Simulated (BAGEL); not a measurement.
**CH2NO (SMILES N[C]=O): UHF/3-21G (density fitting with qzvpp-jkfit)**

What is the vertical doublet–quartet gap of CH2NO at UHF/3-21G (density fitting with qzvpp-jkfit)? 

Program for the calculation: BAGEL 1.2.2.

5 further runs of the same task are left out: 2 that didn't finish, 3 set aside as unsound or not needed.

### 1 The system as given

CH2NO has 5 atoms, charge 0, and is taken as a doublet. SMILES: `N[C]=O`. Geometry: relaxed at GFN2-xTB.

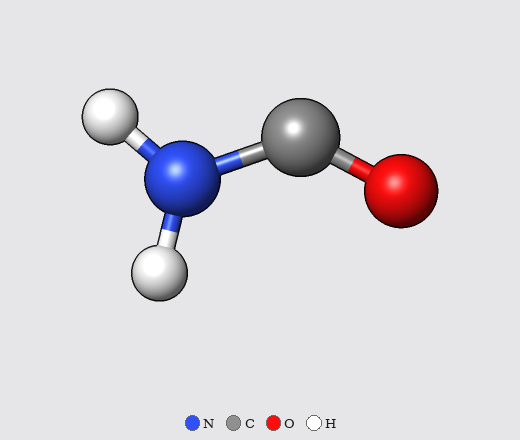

The structure, seen from a chosen angle (nitrogen blue, carbon grey, oxygen red, hydrogen white).

### 2 A single-point energy at UHF/3-21G (density fitting with qzvpp-jkfit)

job.json reads:

```json
{ "bagel": [

{
  "title": "molecule",
  "basis": "3-21g",
  "df_basis": "qzvpp-jkfit",
  "angstrom": true,
  "geometry": [
    { "atom": "N", "xyz": [   -0.334810,    0.291140,   -0.249700 ] },
    { "atom": "C", "xyz": [    0.796340,   -0.319490,    0.051660 ] },
    { "atom": "O", "xyz": [    1.111980,   -1.050220,    0.950730 ] },
    { "atom": "H", "xyz": [   -0.392270,    0.873950,   -1.066950 ] },
    { "atom": "H", "xyz": [   -1.181230,    0.204620,    0.314260 ] }
  ]
},
{
  "title": "uhf",
  "nopen": 1
},
{
  "title": "print",
  "file": "orbitals.molden",
  "orbitals": true
}

]}
```

On the command line:

```bash
BAGEL_NUM_THREADS=1 BAGEL job.json > job.out
```

Log:

```text
* using 1 threads per process

  ===============================================================
  ===============================================================

  *** Geometry ***

  { "atom" : "N", "xyz" : [     -0.632699,      0.550175,     -0.471865 ] },
  { "atom" : "C", "xyz" : [      1.504865,     -0.603749,      0.097623 ] },
  { "atom" : "O", "xyz" : [      2.101338,     -1.984628,      1.796619 ] },
  { "atom" : "H", "xyz" : [     -0.741283,      1.651526,     -2.016243 ] },
  { "atom" : "H", "xyz" : [     -2.232201,      0.386676,      0.593865 ] },

  Number of auxiliary basis functions:      265

  Since a DF basis is specified, we compute 2- and 3-index integrals:
    o Being stored without compression. Storage requirement is 0.002 GB

  Number of basis functions:       31
  Number of electrons      :       23

    * METHOD: MOLECULE                             0.02

  *** Open-shell HF ***

  === Nuclear Repulsion ===
    64.4575278881

      * DIIS with orbital gradients will be used.

  === UHF iteration (3-21g) ===
      0       -167.23343709          0.07758601           0.00
      1       -167.30519058          0.05834343           0.00
      2       -167.32935601          0.04473651           0.00
      3       -167.36196851          0.00260873           0.00
      4       -167.36237328          0.00108568           0.00
      5       -167.36254701          0.00035476           0.00
      6       -167.36257663          0.00014321           0.00
      7       -167.36258279          0.00008810           0.00
      8       -167.36258459          0.00004613           0.00
      9       -167.36258507          0.00002549           0.00
     10       -167.36258519          0.00000857           0.00
     11       -167.36258523          0.00000442           0.00
     12       -167.36258526          0.00000248           0.00
     13       -167.36258527          0.00000139           0.00
     14       -167.36258527          0.00000084           0.00
     15       -167.36258528          0.00000059           0.00
     16       -167.36258528          0.00000049           0.00
     17       -167.36258528          0.00000027           0.00
     18       -167.36258528          0.00000013           0.00
     19       -167.36258528          0.00000007           0.00
     20       -167.36258528          0.00000003           0.00
     21       -167.36258528          0.00000002           0.00
     22       -167.36258528          0.00000001           0.00
    * SCF iteration converged.

    * S^2 (UHF) is 0.7595

    * Permanent dipole moment:
           (    1.131783,    -0.934684,     0.772741) a.u.

    * METHOD: UHF                                  0.09

    * METHOD: PRINT                                0.00

  ===============================================================
```

Run time: 0.26 s. Hardware: 1 thread of AMD EPYC 9R45 (Zen 5), shared host.

### 3 The quartet at the same level

input.json reads:

```json
{ "bagel" : [

{
  "title" : "molecule",
  "basis" : "3-21g",
  "df_basis" : "qzvpp-jkfit",
  "angstrom" : true,
  "geometry" : [
    { "atom" : "N", "xyz" : [      -0.334810,       0.291140,      -0.249700 ] },
    { "atom" : "C", "xyz" : [       0.796340,      -0.319490,       0.051660 ] },
    { "atom" : "O", "xyz" : [       1.111980,      -1.050220,       0.950730 ] },
    { "atom" : "H", "xyz" : [      -0.392270,       0.873950,      -1.066950 ] },
    { "atom" : "H", "xyz" : [      -1.181230,       0.204620,       0.314260 ] }
  ]
},

{
  "title" : "uhf",
  "nopen" : 3
},

{
  "title" : "print",
  "file" : "orbitals.molden",
  "orbitals" : true
}

]}
```

On the command line:

```bash
BAGEL_NUM_THREADS=1 BAGEL input.json > input.out
```

Log:

```text
* using 1 threads per process

  ===============================================================
  ===============================================================

  *** Geometry ***

  { "atom" : "N", "xyz" : [     -0.632699,      0.550175,     -0.471865 ] },
  { "atom" : "C", "xyz" : [      1.504865,     -0.603749,      0.097623 ] },
  { "atom" : "O", "xyz" : [      2.101338,     -1.984628,      1.796619 ] },
  { "atom" : "H", "xyz" : [     -0.741283,      1.651526,     -2.016243 ] },
  { "atom" : "H", "xyz" : [     -2.232201,      0.386676,      0.593865 ] },

  Number of auxiliary basis functions:      265

  Since a DF basis is specified, we compute 2- and 3-index integrals:
    o Being stored without compression. Storage requirement is 0.002 GB

  Number of basis functions:       31
  Number of electrons      :       23

    * METHOD: MOLECULE                             0.02

  *** Open-shell HF ***

  === Nuclear Repulsion ===
    64.4575278881

      * DIIS with orbital gradients will be used.

  === UHF iteration (3-21g) ===
      0       -167.00765999          0.06487336           0.00
      1       -167.09178017          0.05156924           0.00
      2       -167.12151807          0.03651664           0.00
      3       -167.15043563          0.00686449           0.00
      4       -167.15781569          0.00534708           0.00
      5       -167.16395875          0.00437113           0.00
      6       -167.16958276          0.00260382           0.00
      7       -167.17156679          0.00213157           0.00
      8       -167.17251504          0.00101012           0.00
      9       -167.17257219          0.00083518           0.00
     10       -167.17263193          0.00011065           0.00
     11       -167.17263651          0.00003847           0.00
     12       -167.17263690          0.00002045           0.00
     13       -167.17263704          0.00000758           0.00
     14       -167.17263708          0.00000245           0.00
     15       -167.17263708          0.00000048           0.00
     16       -167.17263708          0.00000015           0.00
     17       -167.17263708          0.00000009           0.00
     18       -167.17263708          0.00000006           0.00
     19       -167.17263708          0.00000005           0.00
     20       -167.17263708          0.00000005           0.00
     21       -167.17263708          0.00000004           0.00
     22       -167.17263708          0.00000002           0.00
     23       -167.17263708          0.00000001           0.00
     24       -167.17263708          0.00000001           0.00
    * SCF iteration converged.

    * S^2 (UHF) is 3.7627

    * Permanent dipole moment:
           (    1.000266,    -0.600871,     0.355237) a.u.

    * METHOD: UHF                                  0.10

    * METHOD: PRINT                                0.00

  ===============================================================
```

Run time: 0.28 s. Hardware: 1 thread of AMD EPYC 9R45 (Zen 5), shared host.

### 4 Results

At UHF/3-21G (density fitting with qzvpp-jkfit):

| quantity | value |
| --- | --- |
| doublet: total energy | -167.36259 Eh |
| doublet: dipole moment | 4.22 D |
| doublet: ⟨S²⟩ | 0.759 |
| quartet: total energy | -167.17264 Eh |
| quartet: dipole moment | 3.10 D |
| quartet: ⟨S²⟩ | 3.763 |
| vertical energy of the quartet above the doublet | 5.169 eV |

At this shape the quartet lies 5.17 eV (119 kcal/mol) above the doublet.
